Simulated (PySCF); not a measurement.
C2H6O3Si (SMILES C=C[Si](O)(O)O)

Input

```
{"job": {"kind": "nmr", "xc": "PBE0", "basis": "pcSseg-2"}, "charge": 0, "multiplicity": 1}
O      0.600170    -1.330448    -1.537476
Si     0.571173    -0.381219    -0.183667
O      2.111670     0.199835     0.014183
O      0.182106    -1.250443     1.180311
C     -0.686994     0.953161    -0.418127
C     -1.682821     1.145641     0.454899
H      1.461940    -1.707897    -1.740781
H      2.372605     0.400904     0.917495
H     -0.250610    -2.095159     1.027720
H     -0.609746     1.619420    -1.286874
H     -1.792151     0.502600     1.335242
H     -2.424958     1.942396     0.331567
```

Launched as:

```sh
OMP_NUM_THREADS=1 python cluster_run.py task.json out
```

Geometry: PBE0-D3(BJ)/def2-SVP.

Method: PBE0/pcSseg-2, SCF density, gas phase, non-relativistic (PySCF).

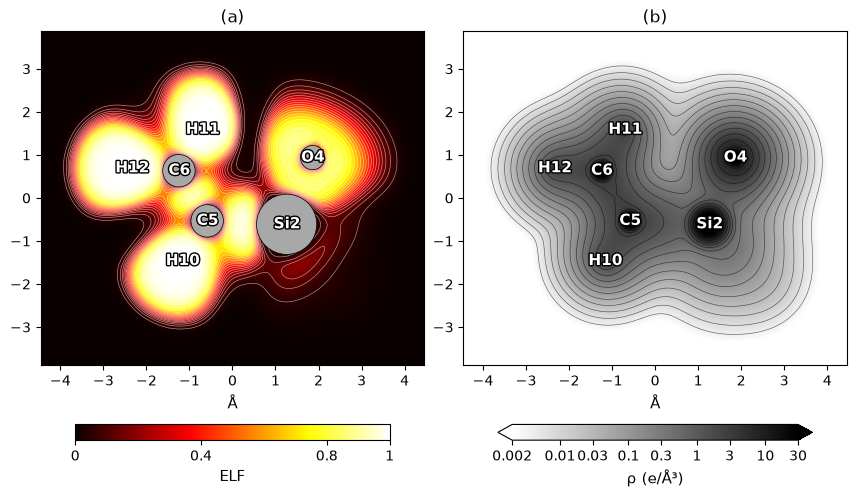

Figure 1. (a) electron localisation function; (b) total electron density on the plane of atoms C5, C6 and H11. Grey discs cover the atomic cores in the ELF map.

What do the fields say about this system?

Answer. The plane passes through Si, O, C and H nuclei.
C–C (1.34 Å): ρ is about 2.3 e/Å³ halfway; the ELF peaks at about 0.90 between the atoms: a multiple bond.
Si–O (1.66 Å): ρ at the midpoint is about 1.2 e/Å³; the ELF peaks at about 0.85 between the atoms: a polar covalent bond.
C–Si (1.85 Å): ρ at the midpoint is about 1 e/Å³; the ELF peaks at about 0.95 between the atoms, as expected for a shared electron pair.
C–H (1.10 Å): the density is about 2 e/Å³ at the midpoint; the ELF climbs to about 1 towards the hydrogen, as it does in any bond to H (a covalent bond by its length).
The ELF also peaks beside O4, away from the bonds: lone-pair regions.

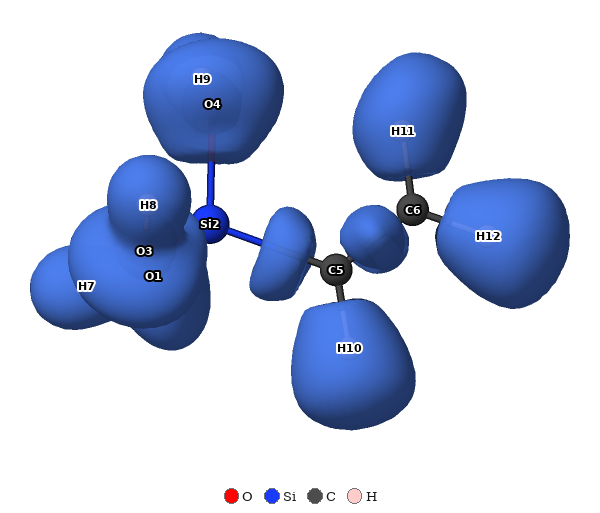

Figure 2. Isosurface of the electron localisation function at 0.75 (blue), seen at a tilt. Core shells and regions of very low density are left out.

Describe the localisation domains.

Answer. The surface consists of one region between bonded C–C atoms (shared pairs), one region between bonded C–Si atoms (shared pairs), three regions around hydrogen nuclei and three joined regions spread over several atoms (H, O), in which their bonds and any lone pairs are merged.


 Si–O (1.65 Å): the ELF peaks at about 0.85 between the atoms, as expected for a polar covalent bond.

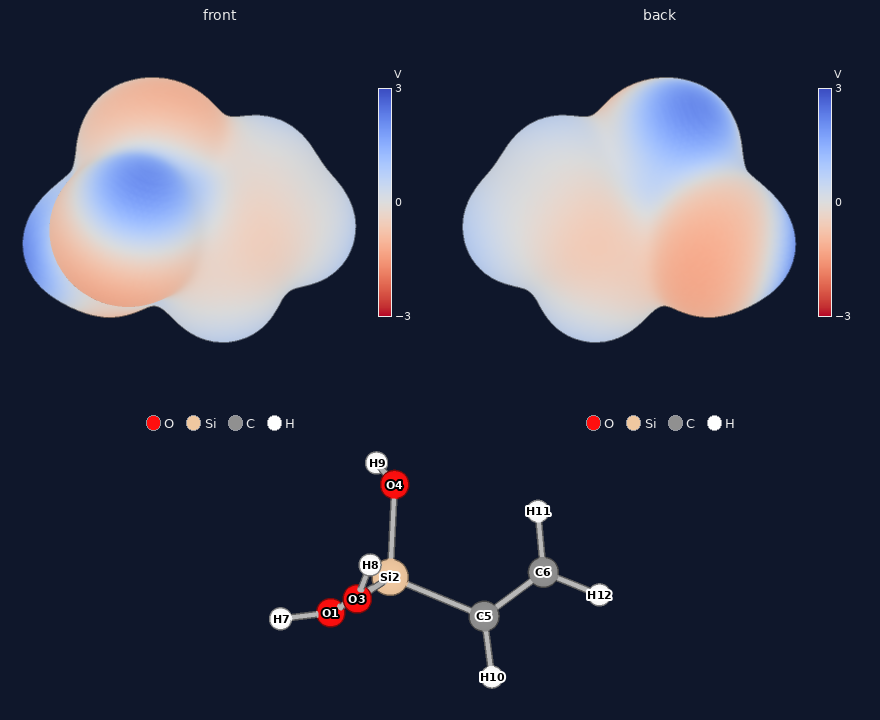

Figure 3. The molecular electrostatic potential painted on the density surface at 0.001 e/bohr³, seen from the front and from behind; the colour scale runs from red (negative) to blue (positive). The bare structure is drawn below in the same view.

Where is the surface potential most negative and most positive?

Answer. The most negative region (about −1.2 V) lies over O1, the most positive (about +2.0 V) over H7, H8 and H9. O1 is a likely acceptor of a hydrogen bond.

Timing: the PBE0/pcSseg-2 NMR shielding run behind this (12 atoms in its input) took 66 s of wall time on one thread of Arm Neoverse V1, with a peak memory of 1.2 GiB. The host was shared with other jobs, which can slow a run.
